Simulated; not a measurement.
**AlBH8SSi2: density, localisation and related maps**

Input

```
crystal:
  periodic: [false, false, false]
  atoms:
    - { symbol: B, position_ang: [-1.124, -0.3838, 2.2089] }
    - { symbol: Si, position_ang: [-1.4284, -1.0309, 0.4019] }
    - { symbol: Al, position_ang: [-0.0669, 0.1777, -1.0835] }
    - { symbol: Si, position_ang: [2.3701, 0.217, -0.7155] }
    - { symbol: S, position_ang: [-0.9347, 1.3272, -2.813] }
    - { symbol: H, position_ang: [-0.1, -0.3469, 2.6895] }
    - { symbol: H, position_ang: [-2.0584, 0.1277, 2.7889] }
    - { symbol: H, position_ang: [-2.7913, -0.8494, -0.0056] }
    - { symbol: H, position_ang: [-1.0542, -2.4345, 0.4108] }
    - { symbol: H, position_ang: [2.5763, 0.7712, 0.6409] }
    - { symbol: H, position_ang: [2.8073, -1.1664, -0.7615] }
    - { symbol: H, position_ang: [2.9575, 1.0411, -1.7276] }
    - { symbol: H, position_ang: [-1.1327, 2.5151, -2.0195] }
basis:
  gaussian:
    orbitals: def2-TZVP
hamiltonian:
  xc: r2scan
output:
  orbitals: {}
  forces: true
```

Launched as:

```sh
python albh8ssi2.py
```

Not at a stationary point (largest force 1.9 eV/Å).

The calculation used SCF r2SCAN, Gaussian basis.

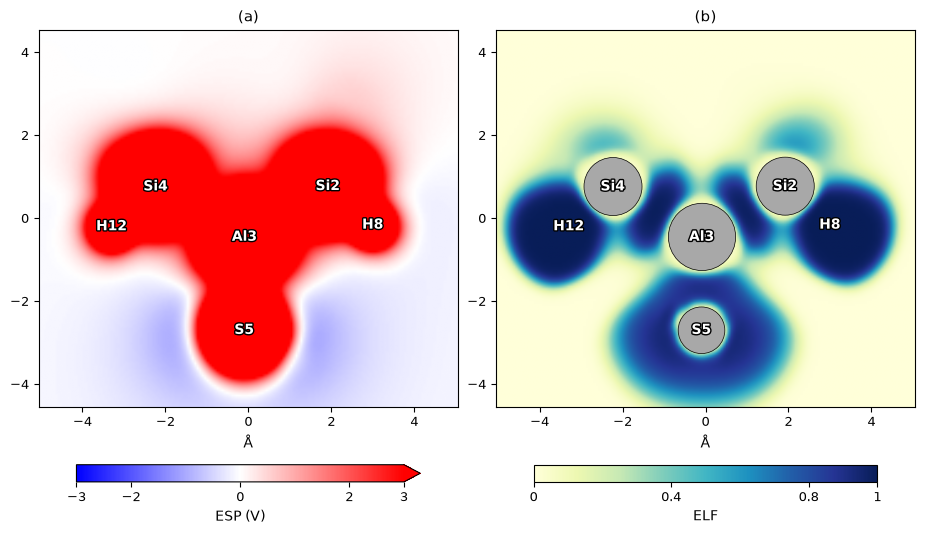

Figure 1. (a) electrostatic potential; (b) electron localisation function on the plane of atoms Si4, Al3 and S5. Grey discs cover the atomic cores in the ELF map.

> Describe what can be read from this map.

- Atoms in the plane: Si, Al, S and H.
- Al–S (2.25 Å): the ELF peaks at about 0.90 in the valence shell of S, 1.0 Å from its nucleus, and is about 0.90 at the midpoint.
- Al–Si (2.35 Å): the ELF peaks at about 1 between the atoms; a shared electron pair.
- Al–Si (2.46 Å): the ELF peaks at about 1 between the atoms: localised, covalent bonding.
- Si–H (1.43 Å): the ELF climbs to about 1 towards the hydrogen, as it does in any bond to H.
- The ELF also peaks beside S5, away from the bonds: lone-pair regions.
- In this plane, outside the dense part of the molecule, the potential is most negative (−1.0 V) near S5.

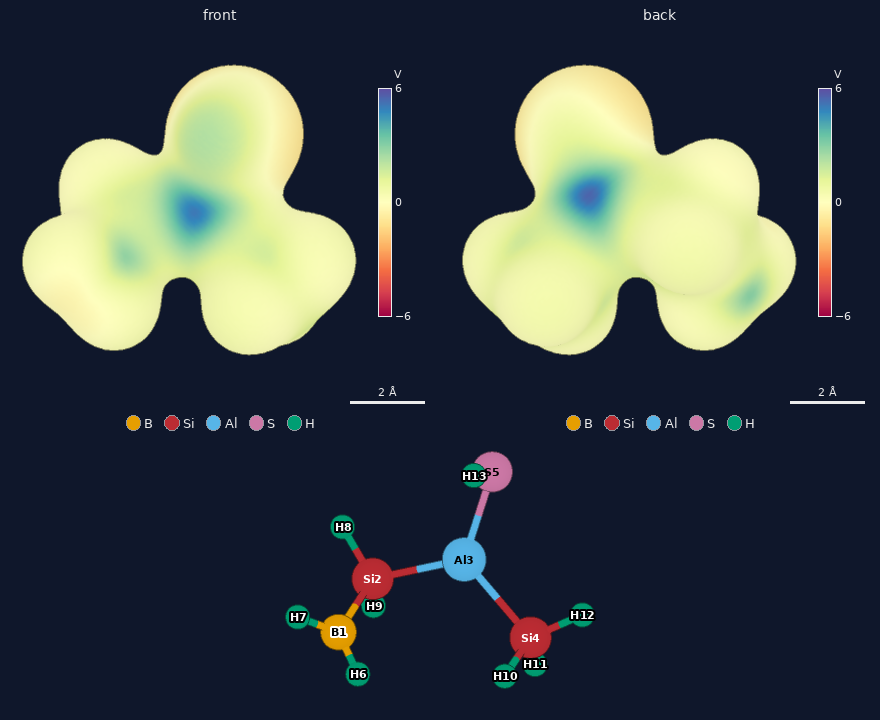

Figure 2. The electrostatic potential painted on the density surface at 0.004 e/bohr³, seen from the front and from behind; the colour scale runs from red (negative) to blue (positive). The bare structure is drawn below in the same view.

> Where is the surface potential most negative and most positive?

The most negative region (about −1.0 V) lies over S5, the most positive (about +5.0 V) over Al3.

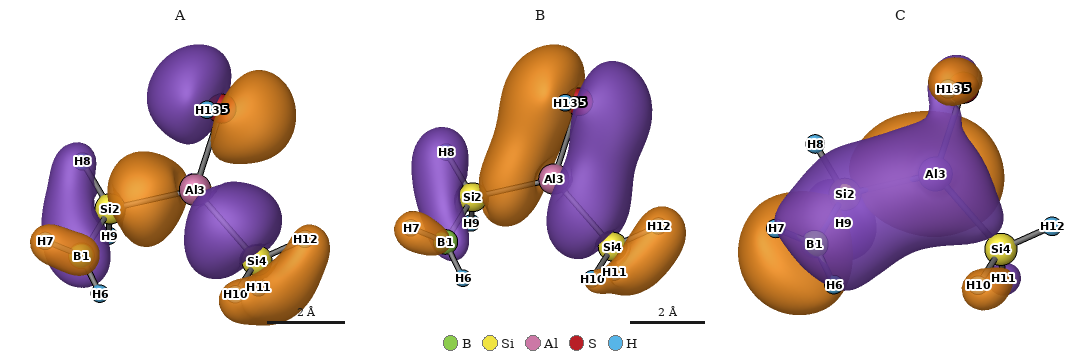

Figure 3. Three frontier orbitals at ±0.06 Å⁻³ᐟ² (orange and purple are the two phases), in no order.

> Order the three orbitals by energy and name them.

B is the HOMO−1 (−6.93 eV). By Hirshfeld shares it lies mainly on S5 (about 50 %), Al3 (about 20 %), Si4 (about 10 %) and Si2 (about 10 %). A is the HOMO (−5.86 eV). By Hirshfeld shares it lies mainly on S5 (about 35 %), Si4 (about 20 %), Al3 (about 15 %) and Si2 (about 15 %). C is the LUMO (−3.40 eV). Its weight (Hirshfeld) is mainly on B1 (about 30 %), Al3 (about 30 %) and Si2 (about 15 %).

> What is the HOMO–LUMO gap?

2.46 eV between the orbital energies.

The run behind this (13 atoms in its input) took 13 s (wall time) on one thread of Intel Xeon 6975P-C (Granite Rapids). The host was shared, and the program was a development build.
